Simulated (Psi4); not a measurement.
**Energy and gradient calculation of GaH₃Cl (charge −1)**

- system: GaH₃Cl, charge −1
- method: HF/def2-SVP, RHF (Psi4 1.11)

The geometry comes from this level: GFN2-xTB.

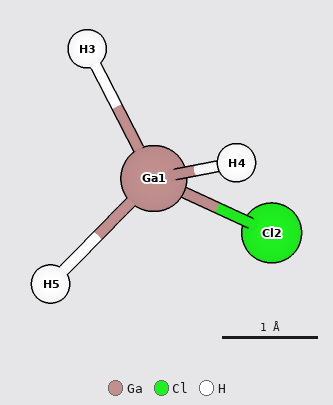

Fig. 1: The input geometry (ball-and-stick view, seen at a tilt; atoms are numbered from 1 in the order of the input). Sticks mark near contacts.

### Summary

```json
{"quantity": "outcome", "value": "converged"}
{"quantity": "total energy", "value": "−2384.160817 hartree"}
{"quantity": "basis functions", "value": "65"}
{"quantity": "largest force", "value": "3.455 eV/Å"}
{"quantity": "HOMO", "value": "−5.05 eV"}
{"quantity": "LUMO", "value": "8.94 eV"}
{"quantity": "hardware", "value": "1 thread of AMD EPYC (Zen 3), 192 GiB of memory available, shared host"}
{"quantity": "wall time", "value": "6.9 s"}
{"quantity": "peak memory", "value": "0.23 GiB"}
```

### Input (run.py)
```python
import psi4

psi4.set_memory('1600 MB')
psi4.set_num_threads(1)
psi4.set_output_file('output.dat', False)

m = psi4.geometry("""
-1 1
Ga     0.002750    -0.000930    -0.104610
Cl     0.007540    -0.017830     1.986020
H      1.480820     0.011930    -0.640690
H     -0.748550     1.287050    -0.607140
H     -0.742550    -1.280220    -0.633580
symmetry c1
no_reorient
no_com
""")

psi4.set_options({
    'basis': 'def2-SVP',
    'reference': 'rhf',
    'puream': True,
    'e_convergence': 1e-09,
    'd_convergence': 1e-08,
    'scf_type': 'pk',
})

e, wfn = psi4.gradient("scf", molecule=m, return_wfn=True)
psi4.oeprop(wfn, "MAYER_INDICES", "DIPOLE", "QUADRUPOLE")
print('gradient / Eh bohr^-1')
print(e.np.round(6))
print(f'energy = {wfn.energy():.10f} Eh')
```

Launch command:
```bash
python run.py
```

### The program's output
```
Psi4 1.11 release

gradient() will perform analytic gradient computation.

   => Loading Basis Set <=

    Name: DEF2-SVP
    Role: ORBITAL
    Keyword: BASIS

         ---------------------------------------------------------
                                   SCF
                              RHF Reference
                        1 Threads,   1525 MiB Core
         ---------------------------------------------------------

  ==> Geometry <==

    Molecular point group: c1
    Full point group: C1

    Geometry (in Angstrom), charge = -1, multiplicity = 1:

       Center              X                  Y                   Z               Mass
    ------------   -----------------  -----------------  -----------------  -----------------
         GA           0.002750000000    -0.000930000000    -0.104610000000    68.925573500000
         CL           0.007540000000    -0.017830000000     1.986020000000    34.968852682000
         H            1.480820000000     0.011930000000    -0.640690000000     1.007825032230
         H           -0.748550000000     1.287050000000    -0.607140000000     1.007825032230
         H           -0.742550000000    -1.280220000000    -0.633580000000     1.007825032230

  Running in c1 symmetry.

  Rotational constants: A =      2.53381  B =      0.11772  C =      0.11771 [cm^-1]
  Rotational constants: A =  75961.72333  B =   3529.09896  C =   3528.78634 [MHz]
  Nuclear repulsion =  174.280749122135518

  Charge       = -1
  Multiplicity = 1
  Electrons    = 52
  Nalpha       = 26
  Nbeta        = 26

  ==> Algorithm <==

  SCF Algorithm Type is PK.
  DIIS enabled.
  MOM disabled.
  Fractional occupation disabled.
  Guess Type is SAD.
  Energy threshold   = 1.00e-09
  Density threshold  = 1.00e-08
  Integral threshold = 1.00e-12

  ==> Primary Basis <==

  Basis Set: DEF2-SVP
    Blend: DEF2-SVP
    Number of shells: 29
    Number of basis functions: 65
    Number of Cartesian functions: 69
    Spherical Harmonics?: true
    Max angular momentum: 2

  ==> Integral Setup <==

  Using in-core PK algorithm.
   Calculation information:
      Number of atoms:                   5
      Number of AO shells:              29
      Number of primitives:             63
      Number of atomic orbitals:        69
      Number of basis functions:        65

      Integral cutoff                 1.00e-12
      Number of threads:                 1

  Performing in-core PK
  Using 4603170 doubles for integral storage.
  We computed 89363 shell quartets total.
  Whereas there are 94830 unique shell quartets.

  ==> DiskJK: Disk-Based J/K Matrices <==

    J tasked:                  Yes
    K tasked:                  Yes
    wK tasked:                  No
    Memory [MiB]:             1144
    Schwarz Cutoff:          1E-12

  Minimum eigenvalue in the overlap matrix is 2.0478766129E-02.
  Reciprocal condition number of the overlap matrix is 5.2432922196E-03.
    Using symmetric orthogonalization.

  ==> Pre-Iterations <==

  SCF Guess: Superposition of Atomic Densities via on-the-fly atomic UHF (no occupation information).

   -------------------------
    Irrep   Nso     Nmo
   -------------------------
     A         65      65
   -------------------------
    Total      65      65
   -------------------------

  ==> Iterations <==

                        Total Energy        Delta E     RMS |[F,P]|

   @RHF iter SAD: -2379.99898025123912   -2.38000e+03   0.00000e+00
   @RHF iter   1: -2382.53385094831992   -2.53487e+00   3.55299e-02 ADIIS/DIIS
   @RHF iter   2: -2382.26297422698144    2.70877e-01   4.82061e-02 ADIIS/DIIS
   @RHF iter   3: -2384.15070975512072   -1.88774e+00   1.62320e-03 ADIIS/DIIS
   @RHF iter   4: -2384.16024243869151   -9.53268e-03   3.50654e-04 ADIIS/DIIS
   @RHF iter   5: -2384.16078262245583   -5.40184e-04   7.72897e-05 DIIS
   @RHF iter   6: -2384.16081554346010   -3.29210e-05   1.75918e-05 DIIS
   @RHF iter   7: -2384.16081731875965   -1.77530e-06   4.52964e-06 DIIS
   @RHF iter   8: -2384.16081745853626   -1.39777e-07   7.94184e-07 DIIS
   @RHF iter   9: -2384.16081746177588   -3.23962e-09   2.09678e-07 DIIS
   @RHF iter  10: -2384.16081746199779   -2.21917e-10   2.76850e-08 DIIS
   @RHF iter  11: -2384.16081746199870   -9.09495e-13   5.05068e-09 DIIS
  Energy and wave function converged.

  ==> Post-Iterations <==

    Orbital Energies [Eh]
    ---------------------

    Doubly Occupied:

       1A   -378.544827     2A   -104.550712     3A    -47.915305
       4A    -42.255576     5A    -42.255108     6A    -42.255097
       7A    -10.316308     8A     -7.790968     9A     -7.788818
      10A     -7.788815    11A     -6.157170    12A     -4.254577
      13A     -4.251179    14A     -4.251175    15A     -0.977492
      16A     -0.965205    17A     -0.965193    18A     -0.958690
      19A     -0.958667    20A     -0.847175    21A     -0.405254
      22A     -0.267719    23A     -0.267642    24A     -0.263525
      25A     -0.186294    26A     -0.185556

    Virtual:

      27A      0.328364    28A      0.372118    29A      0.373099
      30A      0.386264    31A      0.479787    32A      0.604408
      33A      0.604557    34A      0.654046    35A      0.718448
      36A      0.718780    37A      0.789215    38A      0.789671
      39A      0.869420    40A      1.020625    41A      1.141478
      42A      1.218523    43A      1.219190    44A      1.300346
      45A      1.301091    46A      1.371842    47A      1.372750
      48A      1.435502    49A      1.454848    50A      1.454968
      51A      1.762455    52A      1.878312    53A      2.020314
      54A      2.023079    55A      2.135286    56A      2.259100
      57A      2.260401    58A      2.289316    59A      2.291473
      60A      2.365580    61A      2.649316    62A      2.650198
      63A      2.848470    64A      3.101430    65A      3.101841

    Final Occupation by Irrep:
              A
    DOCC [    26 ]
    NA   [    26 ]
    NB   [    26 ]

  @RHF Final Energy: -2384.16081746199870

   => Energetics <=

    Nuclear Repulsion Energy =            174.2807491221355178
    One-Electron Energy =               -3681.6350410232003014
    Two-Electron Energy =                1123.1934744390657670
    Total Energy =                      -2384.1608174619987039

Computation Completed

Properties will be evaluated at   0.000000,   0.000000,   0.000000 [a0]

Properties computed using the SCF density matrix

 Multipole Moments:

 ------------------------------------------------------------------------------------
     Multipole            Electronic (a.u.)      Nuclear  (a.u.)        Total (a.u.)
 ------------------------------------------------------------------------------------

 L = 1.  Multiply by 2.5417464519 to convert [e a0] to [Debye]
 Dipole X            :         -0.3786902            0.3838979            0.0052076
 Dipole Y            :          0.5923884           -0.5918244            0.0005640
 Dipole Z            :        -54.7170648           54.1180146           -0.5990502
 Magnitude           :                                                    0.5990731

 ------------------------------------------------------------------------------------

	total time  =          2 seconds =       0.03 minutes

         ------------------------------------------------------------
                                   SCF GRAD
         ------------------------------------------------------------

  ==> Geometry <==

    Molecular point group: c1
    Full point group: C1

    Geometry (in Angstrom), charge = -1, multiplicity = 1:

       Center              X                  Y                   Z               Mass
    ------------   -----------------  -----------------  -----------------  -----------------
         GA           0.002750000000    -0.000930000000    -0.104610000000    68.925573500000
         CL           0.007540000000    -0.017830000000     1.986020000000    34.968852682000
         H            1.480820000000     0.011930000000    -0.640690000000     1.007825032230
         H           -0.748550000000     1.287050000000    -0.607140000000     1.007825032230
         H           -0.742550000000    -1.280220000000    -0.633580000000     1.007825032230

  Nuclear repulsion =  174.280749122135518

  ==> Basis Set <==

  Basis Set: DEF2-SVP
    Blend: DEF2-SVP
    Number of shells: 29
    Number of basis functions: 65
    Number of Cartesian functions: 69
    Spherical Harmonics?: true
    Max angular momentum: 2

  ==> DirectJKGrad: Integral-Direct SCF Gradients <==

    Gradient:                    1
    J tasked:                  Yes
    K tasked:                  Yes
    wK tasked:                  No
    Integrals threads:           1
    Schwarz Cutoff:          1E-12

  -Total Gradient:
     Atom            X                  Y                   Z
    ------   -----------------  -----------------  -----------------
       1        0.000777181137    -0.000966242349     0.054199958738
       2       -0.000523819225     0.000680882901    -0.067188110452
       3       -0.016278136273     0.000035431960     0.004225472131
       4        0.008045152242    -0.013983121530     0.004254617502
       5        0.007979622119     0.014233049018     0.004508062094

	total time  =          2 seconds =       0.03 minutes

Properties will be evaluated at   0.000000,   0.000000,   0.000000 [a0]
OEProp: No title given, name of density matrix used for the following properties is 'SCF density'

 Multipole Moments:

 ------------------------------------------------------------------------------------
     Multipole            Electronic (a.u.)      Nuclear  (a.u.)        Total (a.u.)
 ------------------------------------------------------------------------------------

 L = 1.  Multiply by 2.5417464519 to convert [e a0] to [Debye]
 Dipole X            :         -0.3786902            0.3838979            0.0052076
 Dipole Y            :          0.5923884           -0.5918244            0.0005640
 Dipole Z            :        -54.7170648           54.1180146           -0.5990502
 Magnitude           :                                                    0.5990731

 L = 2.  Multiply by 1.3450342976 to convert [e a0^2] to [Debye ang]
 Quadrupole XX       :        -40.8479641           11.8049990          -29.0429651
 Quadrupole XY       :         -0.0094835            0.0089546           -0.0005290
 Quadrupole XZ       :         -0.7931466            0.7922156           -0.0009311
 Quadrupole YY       :        -40.8327385           11.7882083          -29.0445302
 Quadrupole YZ       :          2.0919986           -2.0601751            0.0318234
 Quadrupole ZZ       :       -277.4650637          244.8766629          -32.5884007
 Traceless XX        :         78.8672914          -77.6849578            1.1823336
 Traceless YY        :         78.8825169          -77.7017484            1.1807685
 Traceless ZZ        :       -157.7498083          155.3867062           -2.3631021

 ------------------------------------------------------------------------------------

  Mayer Bond Indices:

  Irrep: 1 Size: 5 x 5

                 1                   2                   3                   4                   5

    1     0.00000000000000     0.80250450205974     0.84516743685913     0.84556317156606     0.84554116354355
    2     0.80250450205974     0.00000000000000     0.00463891039081     0.00429797801655     0.00438650042768
    3     0.84516743685913     0.00463891039081     0.00000000000000    -0.00242223672266    -0.00229673060680
    4     0.84556317156606     0.00429797801655    -0.00242223672266     0.00000000000000    -0.00250711347493
    5     0.84554116354355     0.00438650042768    -0.00229673060680    -0.00250711347493     0.00000000000000

  Atomic Valences:

 #  #
 Irrep: 1
      1:    3.338776274028479
      2:    0.815827890894774
      3:    0.845087379920482
      4:    0.844931799385022
      5:    0.845123819889501
```

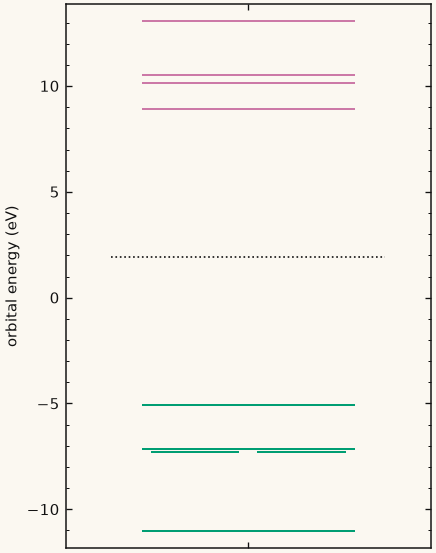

Fig. 2: Orbital energies near the frontier; the dotted line parts filled from empty levels, and levels within 0.02 eV of each other stand side by side. Highest filled −5.05 eV, lowest empty 8.94 eV, 13.99 eV apart.
